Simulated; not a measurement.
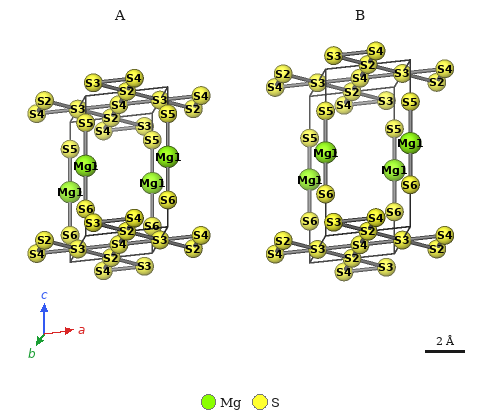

Two geometries of solid MgS₅ (a generated structure, set up in P6/mmm) (coarse preliminary run), drawn at one scale. One is the start of a relaxation, the other its converged end. Style: ball-and-stick. Shown: the cell of the calculation, from a free direction.

These are results of DFT PBE, scalar-relativistic, plane waves, PAW, not measurements. Set-up: plane-wave cutoff 420 eV; k-point mesh 6 × 6 × 2; occupations gaussian; smearing width 0.1 eV; no spin polarisation; cell and atoms relaxed; force threshold 0.04 eV/Å; at most 70 steps.

Question: Which geometry has the lower energy?

Answer: Structure B is the relaxed one. The largest moves relative to the cell, 0.54 Å, are those of S5 and S6. S6 goes along +c. Mg stays in place. The drawn cell changes as follows: a = b 4.572 → 4.718 Å (+3.2 %), c 7.694 → 9.166 Å (+19.1 %); the volume changes by +26.9 %. Among the contacts that change: S2–S5 2.722 → 3.294 Å, Mg1–S5 2.370 → 2.284 Å, S2–S3 2.286 → 2.359 Å. The space group stays P6/mmm (No. 191). Over 5 accepted moves (6 points after the start) the energy falls by 1.700 eV per cell of the calculation. Largest force component: 2.7 eV/Å at the start, 0.0065 eV/Å at the end. The pressure goes from 10.70 to 0.13 GPa. At 1 point the geometry stayed and the basis and grid were re-selected for the new cell (energy shift of 17.2 meV per cell of the calculation at most each time).

Limits of the set-up: the k-point mesh may be coarse for a cell with partly filled bands.

Timing: the PBE cell relaxation behind this (6 atoms in its input) took 25 s on one thread of Arm Neoverse V1, with a peak memory of 0.39 GiB. Launch command: `dft run input.yaml --threads 1 --pin off --max-ram 2560MiB --backend cpu --events-out ev --progress --plain --runs-dir out`. The host was shared with other jobs. The program was a development build.
